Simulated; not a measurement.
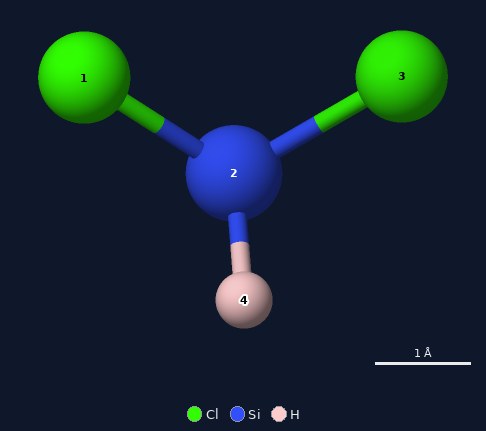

The starting structure (ball-and-stick view, seen at a tilt; atoms are numbered from 1 in the order of the input).

Molecular dynamics of SiHCl$_{2}$ (part 1 of 6)

The run: molecular dynamics of SiHCl$_{2}$, multiplicity 2. Method and program: UHF/def2-SVP.

It belongs to a series of runs on one base structure; here: dynamics from the start. Figures and captions count atoms from 1; the log counts them from 0 in places.

## The program's output
```
Engine: dft, aarch64-unknown-linux-gnu
Functional definition: HF
  exchange = exact_x
  correlation = 0
572 factors; integrals over basis functions are off by at most 1.3e-4 eV
mean field evaluation 1: about -32875.3498 eV, gradient 1.2e1 eV
mean field evaluation 2: about -32875.3512 eV, gradient 1.2e1 eV
mean field evaluation 4: about -32876.4991 eV, gradient 1.6e0 eV
mean field evaluation 8: about -32876.5438 eV, gradient 9.2e-4 eV
mean field -32876.54384748 eV, -1208.1907018731 hartree, gradient 9.6e-6 eV, S^2 0.753757; 0 other end points of the search recorded, 0 dependent functions left out
the calculation of the forces begins
reference -32876.54384748 eV, -1208.1907018731 hartree; 25, 24 occupied and 34, 35 virtual orbitals, 572 factors
md step     0: t =     0.00 fs  T =   700.0 K  F+E_penalty+E_count = -32876.54384748 eV  E_kin = 0.180964 eV  conserved = -32876.36288348 eV  (31 SCF iters)
these checks for a lower state are left out or cut short: starts, cluster_reference, orbital_swaps, neighbouring_geometries, increment
572 factors; integrals over basis functions are off by at most 1.3e-4 eV
mean field evaluation 16: about -32876.5435 eV, gradient 2.3e-5 eV
mean field -32876.54348372 eV, -1208.1906885052 hartree, gradient 2.3e-5 eV, S^2 0.753772; 0 other end points of the search recorded, 0 dependent functions left out
the calculation of the forces begins
reference -32876.54348372 eV, -1208.1906885052 hartree; 25, 24 occupied and 34, 35 virtual orbitals, 572 factors
md step     1: t =     0.25 fs  T =   698.6 K  F+E_penalty+E_count = -32876.54348372 eV  E_kin = 0.180600 eV  conserved = -32876.36288337 eV  (26 SCF iters)
[... from here on the SCF iterations and repeated set-up lines of each step are left out, up to the last step ...]
md step     2: t =     0.50 fs  T =   694.3 K  F+E_penalty+E_count = -32876.54237153 eV  E_kin = 0.179490 eV  conserved = -32876.36288192 eV  (26 SCF iters)
md step     3: t =     0.75 fs  T =   687.2 K  F+E_penalty+E_count = -32876.54053578 eV  E_kin = 0.177657 eV  conserved = -32876.36287926 eV  (26 SCF iters)
md step     4: t =     1.00 fs  T =   677.5 K  F+E_penalty+E_count = -32876.53802055 eV  E_kin = 0.175145 eV  conserved = -32876.36287555 eV  (26 SCF iters)
md step     5: t =     1.25 fs  T =   665.4 K  F+E_penalty+E_count = -32876.53488658 eV  E_kin = 0.172016 eV  conserved = -32876.36287100 eV  (26 SCF iters)
md step     6: t =     1.50 fs  T =   651.2 K  F+E_penalty+E_count = -32876.53120813 eV  E_kin = 0.168342 eV  conserved = -32876.36286582 eV  (26 SCF iters)
md step     7: t =     1.75 fs  T =   635.2 K  F+E_penalty+E_count = -32876.52706955 eV  E_kin = 0.164209 eV  conserved = -32876.36286022 eV  (27 SCF iters)
md step     8: t =     2.00 fs  T =   617.8 K  F+E_penalty+E_count = -32876.52256231 eV  E_kin = 0.159708 eV  conserved = -32876.36285496 eV  (28 SCF iters)
md step     9: t =     2.25 fs  T =   599.3 K  F+E_penalty+E_count = -32876.51777935 eV  E_kin = 0.154930 eV  conserved = -32876.36284919 eV  (27 SCF iters)
md step    10: t =     2.50 fs  T =   580.1 K  F+E_penalty+E_count = -32876.51281486 eV  E_kin = 0.149972 eV  conserved = -32876.36284363 eV  (27 SCF iters)
md step    11: t =     2.75 fs  T =   560.6 K  F+E_penalty+E_count = -32876.50775907 eV  E_kin = 0.144921 eV  conserved = -32876.36283846 eV  (28 SCF iters)
md step    12: t =     3.00 fs  T =   541.0 K  F+E_penalty+E_count = -32876.50269593 eV  E_kin = 0.139863 eV  conserved = -32876.36283383 eV  (28 SCF iters)
md step    13: t =     3.25 fs  T =   521.7 K  F+E_penalty+E_count = -32876.49770070 eV  E_kin = 0.134872 eV  conserved = -32876.36282985 eV  (26 SCF iters)
md step    14: t =     3.50 fs  T =   502.9 K  F+E_penalty+E_count = -32876.49283798 eV  E_kin = 0.130012 eV  conserved = -32876.36282664 eV  (26 SCF iters)
md step    15: t =     3.75 fs  T =   484.8 K  F+E_penalty+E_count = -32876.48816003 eV  E_kin = 0.125337 eV  conserved = -32876.36282425 eV  (26 SCF iters)
md step    16: t =     4.00 fs  T =   467.6 K  F+E_penalty+E_count = -32876.48370569 eV  E_kin = 0.120885 eV  conserved = -32876.36282275 eV  (26 SCF iters)
md step    17: t =     4.25 fs  T =   451.3 K  F+E_penalty+E_count = -32876.47949955 eV  E_kin = 0.116680 eV  conserved = -32876.36282213 eV  (26 SCF iters)
md step    18: t =     4.50 fs  T =   436.1 K  F+E_penalty+E_count = -32876.47555175 eV  E_kin = 0.112732 eV  conserved = -32876.36282240 eV  (26 SCF iters)
md step    19: t =     4.75 fs  T =   421.8 K  F+E_penalty+E_count = -32876.47185807 eV  E_kin = 0.109038 eV  conserved = -32876.36282352 eV  (27 SCF iters)
md step    20: t =     5.00 fs  T =   408.4 K  F+E_penalty+E_count = -32876.46840055 eV  E_kin = 0.105579 eV  conserved = -32876.36282544 eV  (27 SCF iters)
md step    21: t =     5.25 fs  T =   395.8 K  F+E_penalty+E_count = -32876.46514849 eV  E_kin = 0.102325 eV  conserved = -32876.36282807 eV  (27 SCF iters)
md step    22: t =     5.50 fs  T =   383.9 K  F+E_penalty+E_count = -32876.46205990 eV  E_kin = 0.099233 eV  conserved = -32876.36283129 eV  (28 SCF iters)
md step    23: t =     5.75 fs  T =   372.3 K  F+E_penalty+E_count = -32876.45908339 eV  E_kin = 0.096254 eV  conserved = -32876.36283491 eV  (32 SCF iters)
md step    24: t =     6.00 fs  T =   361.0 K  F+E_penalty+E_count = -32876.45616017 eV  E_kin = 0.093328 eV  conserved = -32876.36283837 eV  (27 SCF iters)
md step    25: t =     6.25 fs  T =   349.7 K  F+E_penalty+E_count = -32876.45322850 eV  E_kin = 0.090393 eV  conserved = -32876.36284243 eV  (27 SCF iters)
md step    26: t =     6.50 fs  T =   338.0 K  F+E_penalty+E_count = -32876.45022400 eV  E_kin = 0.087385 eV  conserved = -32876.36284638 eV  (27 SCF iters)
md step    27: t =     6.75 fs  T =   325.9 K  F+E_penalty+E_count = -32876.44708493 eV  E_kin = 0.084243 eV  conserved = -32876.36285000 eV  (27 SCF iters)
md step    28: t =     7.00 fs  T =   313.0 K  F+E_penalty+E_count = -32876.44375529 eV  E_kin = 0.080911 eV  conserved = -32876.36285305 eV  (27 SCF iters)
md step    29: t =     7.25 fs  T =   299.2 K  F+E_penalty+E_count = -32876.44018850 eV  E_kin = 0.077343 eV  conserved = -32876.36285531 eV  (27 SCF iters)
md step    30: t =     7.50 fs  T =   284.3 K  F+E_penalty+E_count = -32876.43635094 eV  E_kin = 0.073505 eV  conserved = -32876.36285657 eV  (27 SCF iters)
md step    31: t =     7.75 fs  T =   268.4 K  F+E_penalty+E_count = -32876.43222531 eV  E_kin = 0.069380 eV  conserved = -32876.36285666 eV  (27 SCF iters)
md step    32: t =     8.00 fs  T =   251.3 K  F+E_penalty+E_count = -32876.42781339 eV  E_kin = 0.064971 eV  conserved = -32876.36285542 eV  (27 SCF iters)
md step    33: t =     8.25 fs  T =   233.2 K  F+E_penalty+E_count = -32876.42313808 eV  E_kin = 0.060299 eV  conserved = -32876.36285272 eV  (27 SCF iters)
md step    34: t =     8.50 fs  T =   214.3 K  F+E_penalty+E_count = -32876.41824484 eV  E_kin = 0.055411 eV  conserved = -32876.36284867 eV  (27 SCF iters)
md step    35: t =     8.75 fs  T =   194.9 K  F+E_penalty+E_count = -32876.41320126 eV  E_kin = 0.050373 eV  conserved = -32876.36284329 eV  (27 SCF iters)
md step    36: t =     9.00 fs  T =   175.1 K  F+E_penalty+E_count = -32876.40809597 eV  E_kin = 0.045275 eV  conserved = -32876.36283675 eV  (27 SCF iters)
md step    37: t =     9.25 fs  T =   155.6 K  F+E_penalty+E_count = -32876.40303583 eV  E_kin = 0.040223 eV  conserved = -32876.36282930 eV  (26 SCF iters)
md step    38: t =     9.50 fs  T =   136.7 K  F+E_penalty+E_count = -32876.39814175 eV  E_kin = 0.035338 eV  conserved = -32876.36282128 eV  (26 SCF iters)
md step    39: t =     9.75 fs  T =   118.9 K  F+E_penalty+E_count = -32876.39354326 eV  E_kin = 0.030748 eV  conserved = -32876.36281311 eV  (20 SCF iters)
md step    40: t =    10.00 fs  T =   102.8 K  F+E_penalty+E_count = -32876.38937202 eV  E_kin = 0.026586 eV  conserved = -32876.36280525 eV  (20 SCF iters)
md step    41: t =    10.25 fs  T =    88.9 K  F+E_penalty+E_count = -32876.38575472 eV  E_kin = 0.022976 eV  conserved = -32876.36279812 eV  (19 SCF iters)
md step    42: t =    10.50 fs  T =    77.5 K  F+E_penalty+E_count = -32876.38280568 eV  E_kin = 0.020033 eV  conserved = -32876.36279219 eV  (19 SCF iters)
md step    43: t =    10.75 fs  T =    69.1 K  F+E_penalty+E_count = -32876.38061997 eV  E_kin = 0.017853 eV  conserved = -32876.36278783 eV  (19 SCF iters)
md step    44: t =    11.00 fs  T =    63.8 K  F+E_penalty+E_count = -32876.37926726 eV  E_kin = 0.016503 eV  conserved = -32876.36278534 eV  (19 SCF iters)
md step    45: t =    11.25 fs  T =    62.0 K  F+E_penalty+E_count = -32876.37878720 eV  E_kin = 0.016024 eV  conserved = -32876.36278492 eV  (19 SCF iters)
md step    46: t =    11.50 fs  T =    63.5 K  F+E_penalty+E_count = -32876.37918655 eV  E_kin = 0.016422 eV  conserved = -32876.36278662 eV  (19 SCF iters)
md step    47: t =    11.75 fs  T =    68.4 K  F+E_penalty+E_count = -32876.38043837 eV  E_kin = 0.017670 eV  conserved = -32876.36279035 eV  (19 SCF iters)
md step    48: t =    12.00 fs  T =    76.2 K  F+E_penalty+E_count = -32876.38248343 eV  E_kin = 0.019710 eV  conserved = -32876.36279590 eV  (19 SCF iters)
md step    49: t =    12.25 fs  T =    86.9 K  F+E_penalty+E_count = -32876.38523361 eV  E_kin = 0.022454 eV  conserved = -32876.36280294 eV  (20 SCF iters)
md step    50: t =    12.50 fs  T =    99.8 K  F+E_penalty+E_count = -32876.38857704 eV  E_kin = 0.025790 eV  conserved = -32876.36281106 eV  (20 SCF iters)
md step    51: t =    12.75 fs  T =   114.5 K  F+E_penalty+E_count = -32876.39238466 eV  E_kin = 0.029590 eV  conserved = -32876.36281980 eV  (31 SCF iters)
md step    52: t =    13.00 fs  T =   130.4 K  F+E_penalty+E_count = -32876.39651752 eV  E_kin = 0.033715 eV  conserved = -32876.36282866 eV  (26 SCF iters)
md step    53: t =    13.25 fs  T =   147.1 K  F+E_penalty+E_count = -32876.40083432 eV  E_kin = 0.038025 eV  conserved = -32876.36283716 eV  (26 SCF iters)
md step    54: t =    13.50 fs  T =   163.9 K  F+E_penalty+E_count = -32876.40519870 eV  E_kin = 0.042383 eV  conserved = -32876.36284492 eV  (26 SCF iters)
md step    55: t =    13.75 fs  T =   180.5 K  F+E_penalty+E_count = -32876.40948575 eV  E_kin = 0.046665 eV  conserved = -32876.36285161 eV  (26 SCF iters)
md step    56: t =    14.00 fs  T =   196.4 K  F+E_penalty+E_count = -32876.41358741 eV  E_kin = 0.050764 eV  conserved = -32876.36285697 eV  (26 SCF iters)
md step    57: t =    14.25 fs  T =   211.2 K  F+E_penalty+E_count = -32876.41741652 eV  E_kin = 0.054591 eV  conserved = -32876.36286086 eV  (26 SCF iters)
md step    58: t =    14.50 fs  T =   224.7 K  F+E_penalty+E_count = -32876.42090938 eV  E_kin = 0.058084 eV  conserved = -32876.36286326 eV  (25 SCF iters)
md step    59: t =    14.75 fs  T =   236.7 K  F+E_penalty+E_count = -32876.42402669 eV  E_kin = 0.061203 eV  conserved = -32876.36286408 eV  (26 SCF iters)
md step    60: t =    15.00 fs  T =   247.3 K  F+E_penalty+E_count = -32876.42675359 eV  E_kin = 0.063933 eV  conserved = -32876.36286349 eV  (26 SCF iters)
md step    61: t =    15.25 fs  T =   256.4 K  F+E_penalty+E_count = -32876.42909800 eV  E_kin = 0.066282 eV  conserved = -32876.36286162 eV  (26 SCF iters)
md step    62: t =    15.50 fs  T =   264.1 K  F+E_penalty+E_count = -32876.43108825 eV  E_kin = 0.068279 eV  conserved = -32876.36285870 eV  (26 SCF iters)
md step    63: t =    15.75 fs  T =   270.6 K  F+E_penalty+E_count = -32876.43277000 eV  E_kin = 0.069967 eV  conserved = -32876.36285493 eV  (26 SCF iters)
md step    64: t =    16.00 fs  T =   276.2 K  F+E_penalty+E_count = -32876.43420260 eV  E_kin = 0.071408 eV  conserved = -32876.36285058 eV  (26 SCF iters)
md step    65: t =    16.25 fs  T =   281.1 K  F+E_penalty+E_count = -32876.43545524 eV  E_kin = 0.072669 eV  conserved = -32876.36284587 eV  (26 SCF iters)
md step    66: t =    16.50 fs  T =   285.6 K  F+E_penalty+E_count = -32876.43660356 eV  E_kin = 0.073825 eV  conserved = -32876.36284156 eV  (26 SCF iters)
md step    67: t =    16.75 fs  T =   289.9 K  F+E_penalty+E_count = -32876.43772381 eV  E_kin = 0.074954 eV  conserved = -32876.36283684 eV  (26 SCF iters)
md step    68: t =    17.00 fs  T =   294.5 K  F+E_penalty+E_count = -32876.43889232 eV  E_kin = 0.076130 eV  conserved = -32876.36283245 eV  (26 SCF iters)
md step    69: t =    17.25 fs  T =   299.5 K  F+E_penalty+E_count = -32876.44018010 eV  E_kin = 0.077426 eV  conserved = -32876.36282852 eV  (26 SCF iters)
md step    70: t =    17.50 fs  T =   305.2 K  F+E_penalty+E_count = -32876.44165059 eV  E_kin = 0.078904 eV  conserved = -32876.36282523 eV  (27 SCF iters)
md step    71: t =    17.75 fs  T =   311.8 K  F+E_penalty+E_count = -32876.44335709 eV  E_kin = 0.080617 eV  conserved = -32876.36282268 eV  (26 SCF iters)
md step    72: t =    18.00 fs  T =   319.5 K  F+E_penalty+E_count = -32876.44534079 eV  E_kin = 0.082607 eV  conserved = -32876.36282099 eV  (26 SCF iters)
md step    73: t =    18.25 fs  T =   328.4 K  F+E_penalty+E_count = -32876.44762919 eV  E_kin = 0.084901 eV  conserved = -32876.36282022 eV  (25 SCF iters)
md step    74: t =    18.50 fs  T =   338.5 K  F+E_penalty+E_count = -32876.45023497 eV  E_kin = 0.087511 eV  conserved = -32876.36282039 eV  (26 SCF iters)
md step    75: t =    18.75 fs  T =   349.8 K  F+E_penalty+E_count = -32876.45315539 eV  E_kin = 0.090436 eV  conserved = -32876.36282152 eV  (32 SCF iters)
md step    76: t =    19.00 fs  T =   362.3 K  F+E_penalty+E_count = -32876.45637210 eV  E_kin = 0.093656 eV  conserved = -32876.36282365 eV  (26 SCF iters)
md step    77: t =    19.25 fs  T =   375.7 K  F+E_penalty+E_count = -32876.45985120 eV  E_kin = 0.097137 eV  conserved = -32876.36282663 eV  (26 SCF iters)
md step    78: t =    19.50 fs  T =   390.0 K  F+E_penalty+E_count = -32876.46354433 eV  E_kin = 0.100832 eV  conserved = -32876.36283044 eV  (27 SCF iters)
md step    79: t =    19.75 fs  T =   404.9 K  F+E_penalty+E_count = -32876.46738956 eV  E_kin = 0.104679 eV  conserved = -32876.36283498 eV  (27 SCF iters)
md step    80: t =    20.00 fs  T =   420.1 K  F+E_penalty+E_count = -32876.47131313 eV  E_kin = 0.108604 eV  conserved = -32876.36284013 eV  (27 SCF iters)
md step    81: t =    20.25 fs  T =   435.3 K  F+E_penalty+E_count = -32876.47523154 eV  E_kin = 0.112523 eV  conserved = -32876.36284572 eV  (27 SCF iters)
md step    82: t =    20.50 fs  T =   450.1 K  F+E_penalty+E_count = -32876.47905410 eV  E_kin = 0.116347 eV  conserved = -32876.36285158 eV  (27 SCF iters)
md step    83: t =    20.75 fs  T =   464.1 K  F+E_penalty+E_count = -32876.48268530 eV  E_kin = 0.119980 eV  conserved = -32876.36285699 eV  (27 SCF iters)
md step    84: t =    21.00 fs  T =   477.0 K  F+E_penalty+E_count = -32876.48603029 eV  E_kin = 0.123327 eV  conserved = -32876.36286275 eV  (27 SCF iters)
md step    85: t =    21.25 fs  T =   488.5 K  F+E_penalty+E_count = -32876.48899545 eV  E_kin = 0.126294 eV  conserved = -32876.36286810 eV  (27 SCF iters)
md step    86: t =    21.50 fs  T =   498.2 K  F+E_penalty+E_count = -32876.49149419 eV  E_kin = 0.128796 eV  conserved = -32876.36287281 eV  (27 SCF iters)
md step    87: t =    21.75 fs  T =   505.8 K  F+E_penalty+E_count = -32876.49345044 eV  E_kin = 0.130757 eV  conserved = -32876.36287663 eV  (27 SCF iters)
md step    88: t =    22.00 fs  T =   511.0 K  F+E_penalty+E_count = -32876.49480247 eV  E_kin = 0.132115 eV  conserved = -32876.36287935 eV  (26 SCF iters)
md step    89: t =    22.25 fs  T =   513.8 K  F+E_penalty+E_count = -32876.49550644 eV  E_kin = 0.132826 eV  conserved = -32876.36288074 eV  (26 SCF iters)
md step    90: t =    22.50 fs  T =   514.0 K  F+E_penalty+E_count = -32876.49553951 eV  E_kin = 0.132867 eV  conserved = -32876.36288068 eV  (26 SCF iters)
md step    91: t =    22.75 fs  T =   511.5 K  F+E_penalty+E_count = -32876.49490206 eV  E_kin = 0.132240 eV  conserved = -32876.36287899 eV  (26 SCF iters)
md step    92: t =    23.00 fs  T =   506.6 K  F+E_penalty+E_count = -32876.49361940 eV  E_kin = 0.130969 eV  conserved = -32876.36287580 eV  (26 SCF iters)
md step    93: t =    23.25 fs  T =   499.4 K  F+E_penalty+E_count = -32876.49174152 eV  E_kin = 0.129105 eV  conserved = -32876.36287112 eV  (26 SCF iters)
md step    94: t =    23.50 fs  T =   490.2 K  F+E_penalty+E_count = -32876.48934227 eV  E_kin = 0.126720 eV  conserved = -32876.36286508 eV  (26 SCF iters)
md step    95: t =    23.75 fs  T =   479.3 K  F+E_penalty+E_count = -32876.48651677 eV  E_kin = 0.123910 eV  conserved = -32876.36285794 eV  (26 SCF iters)
md step    96: t =    24.00 fs  T =   467.2 K  F+E_penalty+E_count = -32876.48337751 eV  E_kin = 0.120786 eV  conserved = -32876.36285003 eV  (26 SCF iters)
md step    97: t =    24.25 fs  T =   454.4 K  F+E_penalty+E_count = -32876.48004919 eV  E_kin = 0.117474 eV  conserved = -32876.36284174 eV  (26 SCF iters)
md step    98: t =    24.50 fs  T =   441.4 K  F+E_penalty+E_count = -32876.47666248 eV  E_kin = 0.114104 eV  conserved = -32876.36283350 eV  (26 SCF iters)
md step    99: t =    24.75 fs  T =   428.6 K  F+E_penalty+E_count = -32876.47334729 eV  E_kin = 0.110804 eV  conserved = -32876.36282576 eV  (26 SCF iters)
md step   100: t =    25.00 fs  T =   416.6 K  F+E_penalty+E_count = -32876.47022565 eV  E_kin = 0.107697 eV  conserved = -32876.36281894 eV  (31 SCF iters)
md step   101: t =    25.25 fs  T =   405.7 K  F+E_penalty+E_count = -32876.46740505 eV  E_kin = 0.104889 eV  conserved = -32876.36281341 eV  (26 SCF iters)
md step   102: t =    25.50 fs  T =   396.4 K  F+E_penalty+E_count = -32876.46497256 eV  E_kin = 0.102468 eV  conserved = -32876.36280947 eV  (26 SCF iters)
md step   103: t =    25.75 fs  T =   388.7 K  F+E_penalty+E_count = -32876.46299024 eV  E_kin = 0.100495 eV  conserved = -32876.36280731 eV  (26 SCF iters)
md step   104: t =    26.00 fs  T =   383.0 K  F+E_penalty+E_count = -32876.46149222 eV  E_kin = 0.099004 eV  conserved = -32876.36280697 eV  (26 SCF iters)
md step   105: t =    26.25 fs  T =   379.1 K  F+E_penalty+E_count = -32876.46048366 eV  E_kin = 0.098001 eV  conserved = -32876.36280841 eV  (26 SCF iters)
md step   106: t =    26.50 fs  T =   377.0 K  F+E_penalty+E_count = -32876.45994173 eV  E_kin = 0.097463 eV  conserved = -32876.36281144 eV  (26 SCF iters)
md step   107: t =    26.75 fs  T =   376.5 K  F+E_penalty+E_count = -32876.45981834 eV  E_kin = 0.097342 eV  conserved = -32876.36281577 eV  (27 SCF iters)
md step   108: t =    27.00 fs  T =   377.4 K  F+E_penalty+E_count = -32876.46004454 eV  E_kin = 0.097571 eV  conserved = -32876.36282105 eV  (27 SCF iters)
md step   109: t =    27.25 fs  T =   379.3 K  F+E_penalty+E_count = -32876.46053604 eV  E_kin = 0.098063 eV  conserved = -32876.36282688 eV  (27 SCF iters)
md step   110: t =    27.50 fs  T =   381.9 K  F+E_penalty+E_count = -32876.46119946 eV  E_kin = 0.098728 eV  conserved = -32876.36283285 eV  (27 SCF iters)
md step   111: t =    27.75 fs  T =   384.8 K  F+E_penalty+E_count = -32876.46193876 eV  E_kin = 0.099469 eV  conserved = -32876.36283857 eV  (27 SCF iters)
md step   112: t =    28.00 fs  T =   387.6 K  F+E_penalty+E_count = -32876.46266146 eV  E_kin = 0.100194 eV  conserved = -32876.36284369 eV  (27 SCF iters)
md step   113: t =    28.25 fs  T =   390.0 K  F+E_penalty+E_count = -32876.46328413 eV  E_kin = 0.100821 eV  conserved = -32876.36284793 eV  (27 SCF iters)
md step   114: t =    28.50 fs  T =   391.8 K  F+E_penalty+E_count = -32876.46373689 eV  E_kin = 0.101278 eV  conserved = -32876.36285109 eV  (27 SCF iters)
md step   115: t =    28.75 fs  T =   392.7 K  F+E_penalty+E_count = -32876.46396675 eV  E_kin = 0.101514 eV  conserved = -32876.36285304 eV  (27 SCF iters)
md step   116: t =    29.00 fs  T =   392.6 K  F+E_penalty+E_count = -32876.46393969 eV  E_kin = 0.101494 eV  conserved = -32876.36285381 eV  (27 SCF iters)
md step   117: t =    29.25 fs  T =   391.5 K  F+E_penalty+E_count = -32876.46364122 eV  E_kin = 0.101204 eV  conserved = -32876.36285329 eV  (27 SCF iters)
md step   118: t =    29.50 fs  T =   389.3 K  F+E_penalty+E_count = -32876.46307635 eV  E_kin = 0.100649 eV  conserved = -32876.36285166 eV  (27 SCF iters)
md step   119: t =    29.75 fs  T =   386.2 K  F+E_penalty+E_count = -32876.46226795 eV  E_kin = 0.099851 eV  conserved = -32876.36284906 eV  (28 SCF iters)
md step   120: t =    30.00 fs  T =   382.4 K  F+E_penalty+E_count = -32876.46125462 eV  E_kin = 0.098849 eV  conserved = -32876.36284566 eV  (28 SCF iters)
md step   121: t =    30.25 fs  T =   377.9 K  F+E_penalty+E_count = -32876.46008791 eV  E_kin = 0.097694 eV  conserved = -32876.36284167 eV  (27 SCF iters)
md step   122: t =    30.50 fs  T =   373.1 K  F+E_penalty+E_count = -32876.45882917 eV  E_kin = 0.096448 eV  conserved = -32876.36283730 eV  (27 SCF iters)
md step   123: t =    30.75 fs  T =   368.2 K  F+E_penalty+E_count = -32876.45754615 eV  E_kin = 0.095178 eV  conserved = -32876.36283277 eV  (28 SCF iters)
md step   124: t =    31.00 fs  T =   363.4 K  F+E_penalty+E_count = -32876.45630966 eV  E_kin = 0.093953 eV  conserved = -32876.36282827 eV  (32 SCF iters)
md step   125: t =    31.25 fs  T =   359.1 K  F+E_penalty+E_count = -32876.45519081 eV  E_kin = 0.092846 eV  conserved = -32876.36282454 eV  (20 SCF iters)
md step   126: t =    31.50 fs  T =   355.6 K  F+E_penalty+E_count = -32876.45425593 eV  E_kin = 0.091923 eV  conserved = -32876.36282072 eV  (21 SCF iters)
md step   127: t =    31.75 fs  T =   353.0 K  F+E_penalty+E_count = -32876.45356690 eV  E_kin = 0.091245 eV  conserved = -32876.36281743 eV  (22 SCF iters)
```

Time and hardware: the run behind this (4 atoms in its input) took 3.1 min on one thread of Arm Neoverse V1, with a peak memory of 0.12 GiB. Command: `dft run input.yaml --threads 1 --pin off --max-ram 2048MiB --backend cpu --events-out ev --progress --plain --runs-dir out`. The host was shared with other jobs. The program was a development build.
